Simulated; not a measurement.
Run report: Mn₄Cu, single-point calculation

The run: single-point calculation of Mn₄Cu (5 atoms in the cell). Method and program: DFT PBE, scalar-relativistic, plane waves, PAW, spin-polarised.

The structure was made by a generator, so it may or may not be a known phase. Figures and captions count atoms from 1; the log counts them from 0 in places.

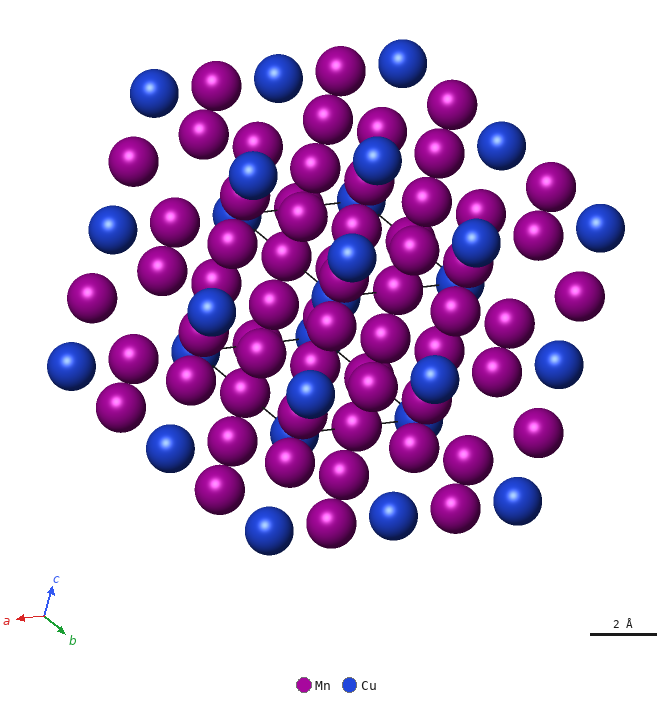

Fig. 1: The structure (spheres-only view of the cell of the calculation, repeated 2 × 2 × 2, seen at an oblique angle). An atom can appear more than once, as a periodic image.

Input file
```yaml
crystal:
  lattice:
    - [-2.51624845, 2.51624845, 2.51624845]
    - [2.51624845, -2.51624845, 2.51624845]
    - [2.51624845, 2.51624845, -2.51624845]
  atoms:
    - { symbol: Mn, position: [0.5, 0.5, 0.5], spin: 4.0 }
    - { symbol: Mn, position: [0.0, 0.0, 0.5], spin: 4.0 }
    - { symbol: Mn, position: [0.0, 0.5, 0.0], spin: 4.0 }
    - { symbol: Mn, position: [0.5, 0.0, 0.0], spin: 4.0 }
    - { symbol: Cu, position: [0.0, 0.0, 0.0] }
basis:
  ecutwfc: 420
kpoints:
  mp_grid: { grid: [6, 6, 6] }
hamiltonian:
  xc: pbe
scf:
  occupations: { method: gaussian, width: 0.1 }
  lower_state_search: "off"
output:
  forces: true
  stress: true
  eigenvalues: true
  populations: true
magnetization:
  spin_polarized: true
```

Hardware: 1 thread of Arm Neoverse V2, 24 GiB of memory available, shared host.

Launched with:
```bash
dft run input.yaml --threads 1 --pin off --max-ram 2560MiB --backend cpu --events-out ev --progress --plain --runs-dir out
```

What the program printed
```
Engine: dft, aarch64-unknown-linux-gnu
Pseudopotentials: kind: paw
Pseudopotential: Mn, paw, valence charge 15, recommended cutoff 420 eV (normal), Mn.paw
Pseudopotential: Cu, paw, valence charge 19, recommended cutoff 420 eV (normal), Cu.paw
Functional definition: PBE
  parameter kappa = 0.804
  parameter beta = 0.06672455060314922
  exchange = pbe_x(kappa = kappa, mu = beta*pi^2/3)
  correlation = pbe_c(beta = beta)
Crystal: 5 atoms, lattice volume = 63.727 Å³
Basis set: ecut = 420 eV, 1253 PW (Γ), exchange–correlation on 60×60×60 points (8 copies of the dense FFT grid, shifted against one another)
Bands: 57, of which v1, the nominal top of the filled ones, is band 40 counted from 1 (39 counted from 0)
Symmetry: 48 space group operations
Space group: Im-3m (ITA 229), of the structure as read, at distance tolerance 4.0e-5 Å
Magnetic group: BNS 229.140 (UNI 1642), of the structure as read, at distance tolerance 4.0e-5 Å
k-points: 16 of 216
Non-local potential: Mn, projectors of the file, l = 0: 3, l = 1: 2, l = 2: 3, l = 3: 1
Non-local potential: Cu, projectors of the file, l = 0: 3, l = 1: 2, l = 2: 3, l = 3: 1
PAW form: soft (Blöchl's): semilocal exchange-correlation on the pseudo side does not see the compensation charge
PAW one-centre angular grid: Mn, 590 points (default); XC on 64 Gauss nodes
PAW one-centre angular grid: Cu, 590 points (default); XC on 64 Gauss nodes
Initial density: superposition of atomic densities (chi_scale 0.1, normalization cell)
Starting moments: Σ|m| = 16 μB on 4 of 5 sites
Initial wavefunctions: pseudopotential atomic-orbital guess
Functional: x = pbe(κ = 0.804, μ = 0.2195149727645171), c = pbe(β = 0.06672455060314922)
SCF iter   1: F=—  HF=-22217.333457 eV  |F-HF|=—  |Δ(HF+E_count)|=         —  Δρ=2.58e-1 (↑1.83e-1 ↓2.58e-1)  dr2=8.64e1  dr2_m=3.51e0  M=11.859 μB ∫|m|=12.039 μB  β_m=0.30  ethr=3.10e-3  ⟨swp⟩=5.5  Hψ=5792  notcnv=0  defer=21
preconditioner: auto → Kerker (q_TF=auto, 2.828 Å⁻¹)  [metal: Δε(μ)=0.005 eV  Ē_g=8.187 eV  σ=0.100 eV  W_gap=0.03  n_scr=18 (ndim 8)  ℏωp=29.0 eV  f_vac=0.000  D(μ)=7.22/eV (n_scr^D=86)]
spin=Collinear: Kerker preconditioning applied to the charge; magnetization (m = ρ↑ − ρ↓) channel mixes plain (no charge-response kernel on spin).
SCF iter   2: F=—  HF=-22217.054746 eV  |F-HF|=—  |Δ(HF+E_count)|=   2.79e-1  Δρ=1.20e-1 (↑1.20e-1 ↓9.38e-2)  dr2=1.33e1  dr2_m=1.60e0  M=13.244 μB ∫|m|=13.370 μB  β_m=0.30  ethr=3.10e-3  ⟨swp⟩=3.4  Hψ=4795  notcnv=0  defer=163
SCF iter   3: F=—  HF=-22212.566006 eV  |F-HF|=—  |Δ(HF+E_count)|=    4.49e0  Δρ=6.10e-2 (↑6.10e-2 ↓4.42e-2)  dr2=6.19e-1  dr2_m=1.43e0  M=13.353 μB ∫|m|=13.491 μB  β_m=0.30  ethr=3.10e-3  ⟨swp⟩=3.2  Hψ=4509  notcnv=0  defer=164
SCF iter   4: F=—  HF=-22212.733528 eV  |F-HF|=—  |Δ(HF+E_count)|=   1.68e-1  Δρ=7.17e-2 (↑4.78e-2 ↓7.17e-2)  dr2=1.93e0  dr2_m=1.53e0  M=12.585 μB ∫|m|=12.752 μB  β_m=0.30  ethr=7.83e-4  ⟨swp⟩=3.0  Hψ=4058  notcnv=0  defer=160
SCF iter   5: F=—  HF=-22212.867975 eV  |F-HF|=—  |Δ(HF+E_count)|=   1.34e-1  Δρ=4.48e-2 (↑4.48e-2 ↓4.27e-2)  dr2=1.27e0  dr2_m=7.02e-1  M=12.440 μB ∫|m|=12.630 μB  β_m=0.30  ethr=7.83e-4  ⟨swp⟩=2.2  Hψ=3661  notcnv=0  defer=163
Mixer restart at iter 5: flushing history
spin-set hold released at iteration 5 (the charge has settled, or the pull on large starting moments outlasts its swing): the magnetisation degrees of freedom join the quasi-Newton model from the next iteration; the mixer history was flushed
SCF iter   6: F=—  HF=-22212.861949 eV  |F-HF|=—  |Δ(HF+E_count)|=   6.03e-3  Δρ=3.76e-2 (↑3.76e-2 ↓3.76e-2)  dr2=2.26e-2  dr2_m=8.17e-1  M=11.825 μB ∫|m|=12.039 μB  β_m=0.56  ethr=7.83e-4  ⟨swp⟩=2.0  Hψ=3101  notcnv=0  defer=167
SCF iter   7: F=—  HF=-22213.016563 eV  |F-HF|=—  |Δ(HF+E_count)|=   1.55e-1  Δρ=3.33e-2 (↑3.33e-2 ↓2.90e-2)  dr2=2.18e-1  dr2_m=5.00e-1  M=11.247 μB ∫|m|=11.476 μB  β_m=0.20  ethr=2.87e-5  ⟨swp⟩=2.4  Hψ=3379  notcnv=0  defer=167
SCF iter   8: F=—  HF=-22213.114509 eV  |F-HF|=—  |Δ(HF+E_count)|=   9.79e-2  Δρ=2.35e-2 (↑1.95e-2 ↓2.35e-2)  dr2=4.62e-2  dr2_m=2.54e-1  M=10.763 μB ∫|m|=10.996 μB  β_m=0.56  ethr=2.87e-5  ⟨swp⟩=2.2  Hψ=3558  notcnv=0  defer=167
SCF iter   9: F=—  HF=-22213.296691 eV  |F-HF|=—  |Δ(HF+E_count)|=   1.82e-1  Δρ=2.50e-2 (↑2.50e-2 ↓1.66e-2)  dr2=9.26e-2  dr2_m=2.33e-1  M=9.274 μB ∫|m|=9.532 μB  β_m=0.52  ethr=2.87e-5  ⟨swp⟩=2.0  Hψ=3519  notcnv=0  defer=167
SCF iter  10: F=—  HF=-22213.366237 eV  |F-HF|=—  |Δ(HF+E_count)|=   6.95e-2  Δρ=6.52e-3 (↑6.00e-3 ↓6.52e-3)  dr2=1.85e-2  dr2_m=1.45e-2  M=8.315 μB ∫|m|=8.554 μB  β_m=0.74  ethr=2.87e-5  ⟨swp⟩=2.5  Hψ=3381  notcnv=0  defer=167
SCF iter  11: F=—  HF=-22213.379938 eV  |F-HF|=—  |Δ(HF+E_count)|=   1.37e-2  Δρ=3.88e-3 (↑3.88e-3 ↓3.44e-3)  dr2=1.01e-2  dr2_m=4.28e-3  M=8.121 μB ∫|m|=8.355 μB  β_m=0.87  ethr=2.35e-5  ⟨swp⟩=2.0  Hψ=2497  notcnv=0  defer=167
SCF iter  12: F=—  HF=-22213.381716 eV  |F-HF|=—  |Δ(HF+E_count)|=   1.78e-3  Δρ=1.80e-3 (↑1.80e-3 ↓1.43e-3)  dr2=1.85e-4  dr2_m=1.48e-3  M=8.107 μB ∫|m|=8.335 μB  β_m=0.94  ethr=1.28e-5  ⟨swp⟩=2.0  Hψ=2135  notcnv=0  defer=167
SCF iter  13: F=—  HF=-22213.382933 eV  |F-HF|=—  |Δ(HF+E_count)|=   1.22e-3  Δρ=9.31e-4 (↑5.23e-4 ↓9.31e-4)  dr2=4.57e-4  dr2_m=1.78e-4  M=7.895 μB ∫|m|=8.120 μB  β_m=0.97  ethr=2.34e-7  ⟨swp⟩=2.3  Hψ=3064  notcnv=0  defer=167
SCF iter  14: F=—  HF=-22213.382943 eV  |F-HF|=—  |Δ(HF+E_count)|=   9.48e-6  Δρ=6.34e-4 (↑5.18e-4 ↓6.34e-4)  dr2=1.07e-4  dr2_m=1.53e-4  M=7.823 μB ∫|m|=8.047 μB  β_m=0.98  ethr=2.34e-7  ⟨swp⟩=2.0  Hψ=2243  notcnv=0  defer=167
SCF iter  15: F=—  HF=-22213.383008 eV  |F-HF|=—  |Δ(HF+E_count)|=   6.50e-5  Δρ=1.20e-4 (↑1.09e-4 ↓1.20e-4)  dr2=1.13e-5  dr2_m=1.36e-6  M=7.858 μB ∫|m|=8.083 μB  β_m=0.86  ethr=1.35e-7  ⟨swp⟩=2.0  Hψ=2717  notcnv=0  defer=167
SCF iter  16: F=—  HF=-22213.383006 eV  |F-HF|=—  |Δ(HF+E_count)|=   1.73e-6  Δρ=9.64e-5 (↑4.87e-5 ↓9.64e-5)  dr2=1.03e-5  dr2_m=5.03e-7  M=7.851 μB ∫|m|=8.076 μB  β_m=0.75  ethr=1.43e-8  ⟨swp⟩=2.0  Hψ=2881  notcnv=0  defer=167
SCF iter  17: F=—  HF=-22213.383004 eV  |F-HF|=—  |Δ(HF+E_count)|=   2.04e-6  Δρ=3.60e-5 (↑3.10e-5 ↓3.60e-5)  dr2=4.54e-7  dr2_m=5.96e-7  M=7.856 μB ∫|m|=8.081 μB  β_m=0.82  ethr=1.30e-8  ⟨swp⟩=2.0  Hψ=2088  notcnv=0  defer=167
SCF iter  18: F=—  HF=-22213.383005 eV  |F-HF|=—  |Δ(HF+E_count)|=   5.64e-7  Δρ=1.45e-5 (↑8.46e-6 ↓1.45e-5)  dr2=1.22e-7  dr2_m=5.60e-8  M=7.852 μB ∫|m|=8.077 μB  β_m=0.91  ethr=5.74e-10  ⟨swp⟩=2.0  Hψ=2576  notcnv=0  defer=167
SCF iter  19: F=-22213.383005 eV  HF=-22213.383005 eV  |F-HF|=5.82e-11  |Δ(HF+E_count)|=   6.30e-8  Δρ=1.02e-6 (↑8.00e-7 ↓1.02e-6)  dr2=3.21e-10  dr2_m=3.43e-10  M=7.849 μB ∫|m|=8.074 μB  ethr=1.27e-10  ⟨swp⟩=9.6  Hψ=7826  notcnv=0
SCF 1 converged in 19 iterations: F = -22213.383005 eV  dr2 = 3.21e-10
  greatest PAW one-centre occupation: 1.001 electrons in one spin orbital (limit 2), on the Mn atom at site 1 (counted from 0), in its partial waves of l = 1
```

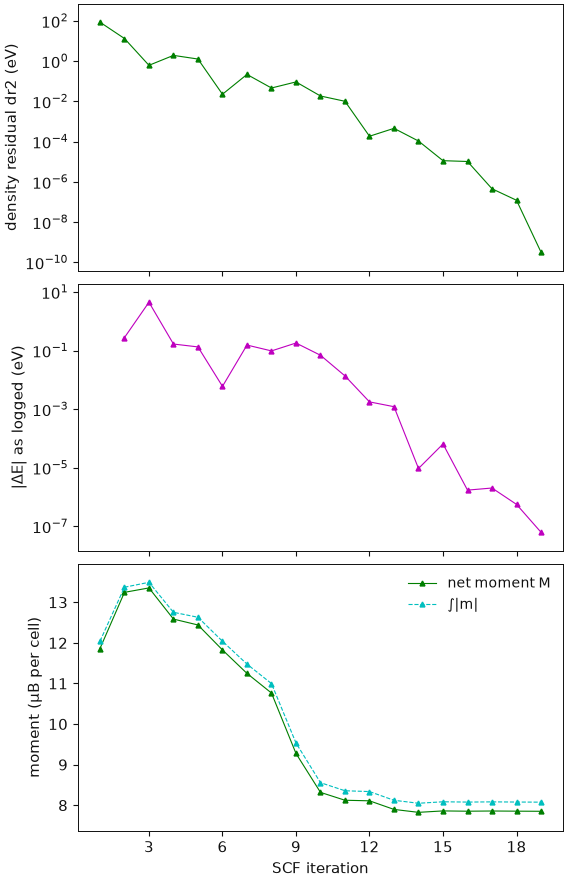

Fig. 2: Convergence of the self-consistent field: density residual dr2, size of the energy change and magnetic moment against the SCF iteration. The residual falls unevenly and jumps up by a factor of two or more 4 times on the way down. The net moment goes from 11.9 to 7.8 μB per cell.

```
SCF converged after 19 iterations
Magnetization: 7.8493 μB (43.4247 up, 35.5753 down)
Absolute magnetization: 8.0793 μB (∫|ρ↑−ρ↓|, with the PAW one-centre terms)
Spin contamination: 0.1241 ħ² per cell (⟨S²⟩ above its minimum at these occupations)
Per-site moments (μB) at R_I (Å): [(1.7923024376322514, 0.8988932204724525), (1.792302437632252, 0.8988932204724525), (1.7923024376322527, 0.8988932204724525), (1.7923024376322527, 0.8988932204724525), (0.07472788495506696, 0.8988932204724525)]
Free energy (F): -22213.383005 eV
Harris-Foulkes:  -22213.383005 eV  (|F-HF|=5.82e-11)
Internal energy: -22213.337687 eV  (E = F + TS)
E sigma→0 (E₀):  -22213.360346 eV
Entropy (-TS):   -0.045317 eV (-9.063 meV/atom)
Fermi energy:    16.435039 eV
--- Per-component energies (eV) ---
  E_band       = -1240.848377
  E_kinetic    = 1533.850162
  E_local      = -12612.590318  (includes V_loc(G=0)·N_el)
  E_nonlocal   = 1353.750519
  E_hartree    = 5410.568197
  E_xc         = -549.158895
  E_vxc        = -704.258545  (∫ρ·V_xc dr)
  E_paw        = -6855.670479  (= ΣΔE_a)
  E_vpaw       = -1632.735796  (= ΣTr[D̂ρ^β])
  E_aug_tail   = 0.000292  (compensation charges beyond the density's cutoff)
  E_ewald      = -10494.087166
  E_smearing   = -0.045317  (= −TS)
  E_closure    = 0.000000  (closes the sum)
  Σ components = -22213.383005   (vs F -22213.383005, Δ=0.00e0)
--- Forces (eV/Å), atoms counted from 1 ---
  atom   1  Mn     0.00000000     0.00000000     0.00000000
  atom   2  Mn     0.00000000     0.00000000     0.00000000
  atom   3  Mn     0.00000000    -0.00000000     0.00000000
  atom   4  Mn     0.00000000    -0.00000000    -0.00000000
  atom   5  Cu    -0.00000000     0.00000000    -0.00000000
  max |Σ_I F_I| component: 7.44e-29 eV/Å
--- Stress (GPa, compression-positive) ---
       26.041998       0.000000       0.000000
        0.000000      26.041998       0.000000
        0.000000       0.000000      26.041998
  P = ⅓ Tr σ = 26.0420 GPa (260.420 kbar)
--- Band table (eV; the first three rows and the last of 32) ---
  k-point 0 ↑: bands = ["-98.0586", "-63.4156", "-63.3293", "-63.3293", "-63.3293", "-55.4223", "-55.4223", "-55.4223", "-32.3336", "-32.3336", "-32.3336", "-32.2593", "-32.2593", "-32.2593", "-31.9853", "-31.9788", "-31.9788", "-31.9788", "-31.8960", "-31.8960", "8.0185", "10.3242", "10.3242", "10.4535", "10.4535", "10.4535", "11.9362", "13.0706", "13.0706", "14.5976", "14.5976", "14.6231", "14.6231", "14.6231", "15.6503", "15.6503", "15.6503", "16.2723", "16.2723", "16.2723", "17.1585", "17.1585", "17.1585", "17.8444", "17.8444", "17.8444", "18.6325", "18.6325", "18.6325", "20.8653", "20.8653", "20.8653", "26.5647", "26.6806", "26.6806", "27.1021", "27.1021"]
  k-point 1 ↑: bands = ["-98.0585", "-63.4101", "-63.3354", "-63.3297", "-63.3294", "-55.4222", "-55.4216", "-55.4209", "-32.3287", "-32.3253", "-32.3095", "-32.2492", "-32.2480", "-32.2346", "-32.0052", "-32.0017", "-31.9992", "-31.9746", "-31.9200", "-31.9056", "8.3634", "10.4416", "10.4750", "10.5144", "10.5434", "10.6367", "12.1174", "13.1773", "13.2006", "14.4068", "14.4918", "14.6089", "14.6750", "14.7598", "15.3748", "15.4094", "15.6075", "15.8837", "16.0922", "16.1748", "16.6077", "16.6463", "16.9511", "17.0407", "17.3720", "17.4831", "18.0844", "19.3066", "19.5203", "20.4588", "21.2012", "21.4570", "26.8575", "27.1936", "27.2843", "27.7358", "27.8176"]
  k-point 2 ↑: bands = ["-98.0585", "-63.3948", "-63.3516", "-63.3305", "-63.3296", "-55.4222", "-55.4203", "-55.4183", "-32.3224", "-32.3137", "-32.2435", "-32.2122", "-32.2066", "-32.1674", "-32.0655", "-32.0605", "-32.0537", "-31.9857", "-31.9628", "-31.9254", "9.2425", "10.6412", "10.6495", "10.8550", "10.8799", "11.1045", "12.5461", "13.2754", "13.3470", "13.8822", "14.2719", "14.3708", "14.5359", "14.8159", "15.0089", "15.0549", "15.2984", "15.4682", "15.8018", "15.9118", "15.9329", "16.0131", "16.2243", "16.5215", "16.5796", "16.7849", "17.2644", "19.6828", "20.2730", "20.5903", "21.5932", "23.0527", "27.1341", "27.7906", "28.5750", "29.0385", "29.3883"]
  k-point 15 ↓: bands = ["-97.9220", "-61.2652", "-61.2652", "-61.2652", "-61.1723", "-55.2868", "-55.2868", "-55.2868", "-30.5841", "-30.3274", "-30.3274", "-30.3274", "-30.1520", "-30.1520", "-29.8917", "-29.8917", "-29.8917", "-29.7425", "-29.7425", "-29.7425", "11.5534", "11.5534", "11.7512", "11.7512", "11.7512", "12.8053", "12.8053", "12.8053", "12.9863", "14.9205", "14.9205", "14.9205", "15.0120", "15.0120", "15.0120", "16.3285", "16.3285", "17.2244", "17.2244", "17.2244", "17.8396", "17.8396", "17.8396", "18.3388", "19.3270", "19.3270", "19.4461", "19.4461", "21.4017", "21.4017", "21.4017", "27.3837", "27.3837", "27.3837", "27.6567", "31.2497", "31.2497"]
--- Löwdin populations: 5 sites ---
  site symbol       q [e]    m [muB]
     0     Mn     14.8980     1.9894
     1     Mn     14.8980     1.9894
     2     Mn     14.8980     1.9894
     3     Mn     14.8980     1.9894
     4     Cu     18.5588     0.0530
  spilling = 0.010748 (of n_electrons = 79.000000)
```

File populations.tsv
```
# site	symbol	l	j	q_up	q_dn
# orbitals = lowdin
# n_electrons = 79.000000
# spilling = 0.010748
0	Mn	0_3S	-	0.998991	0.999089
0	Mn	0_4S	-	0.435857	0.448174
0	Mn	1_3P	-	2.997623	2.996739
0	Mn	2_3D	-	4.011240	2.010318
1	Mn	0_3S	-	0.998991	0.999089
1	Mn	0_4S	-	0.435857	0.448174
1	Mn	1_3P	-	2.997623	2.996739
1	Mn	2_3D	-	4.011240	2.010318
2	Mn	0_3S	-	0.998991	0.999089
2	Mn	0_4S	-	0.435857	0.448174
2	Mn	1_3P	-	2.997623	2.996739
2	Mn	2_3D	-	4.011240	2.010318
3	Mn	0_3S	-	0.998991	0.999089
3	Mn	0_4S	-	0.435857	0.448174
3	Mn	1_3P	-	2.997623	2.996739
3	Mn	2_3D	-	4.011240	2.010318
4	Cu	0_3S	-	0.993626	0.993608
4	Cu	0_4S	-	0.520968	0.553560
4	Cu	1_3P	-	2.998023	2.997418
4	Cu	2_3D	-	4.793292	4.708312
```

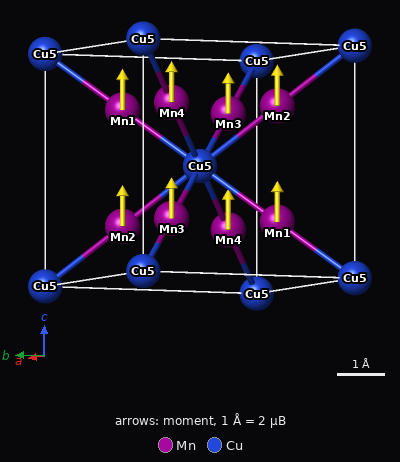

Fig. 3: Magnetic moments of the sites as yellow arrows (ball-and-stick view of the cell 2 times as large as that of the calculation, set on its symmetry axes, seen at an oblique angle; atoms are numbered from 1 in the order of the input); small moments hardly show. The run is collinear, so the axis drawn is arbitrary. Site moments: all 4 Mn atoms (1.79 μB); Cu5 (0.07 μB). They are counted near the atoms and needn't add up to the moment of the cell.

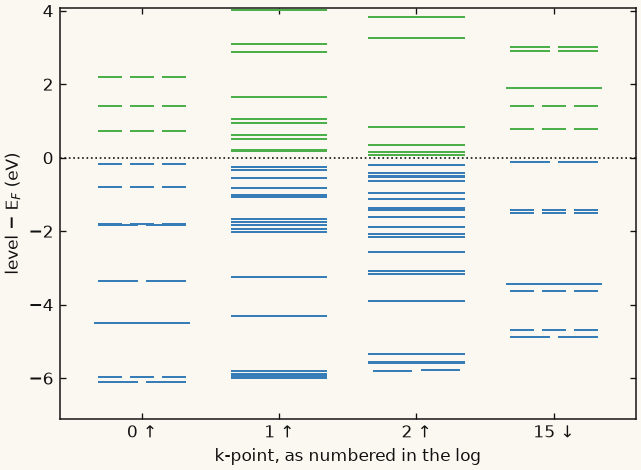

Fig. 4: Kohn–Sham levels near the Fermi level (dotted) at the few k-points that the log prints; levels within 0.02 eV of each other stand side by side. The system is metallic on the full mesh.

Results in brief

```json
{"quantity": "outcome", "value": "converged"}
{"quantity": "space group (tolerance 0.01 Å)", "value": "Im-3m (229)"}
{"quantity": "electrons treated", "value": "79"}
{"quantity": "free energy", "value": "−22213.3830 eV"}
{"quantity": "Fermi energy", "value": "16.435 eV"}
{"quantity": "gap on the k-point mesh", "value": "none (metallic)"}
{"quantity": "net moment of the cell", "value": "7.85 μB"}
{"quantity": "integrated absolute moment", "value": "8.08 μB"}
{"quantity": "pressure", "value": "26.04 GPa"}
{"quantity": "largest force (length of the vector)", "value": "under 0.001 eV/Å"}
{"quantity": "wall time", "value": "13 s"}
{"quantity": "peak memory", "value": "0.4 GiB"}
```

The cell is under a pressure of 26 GPa at this level, so it is not at its equilibrium volume.
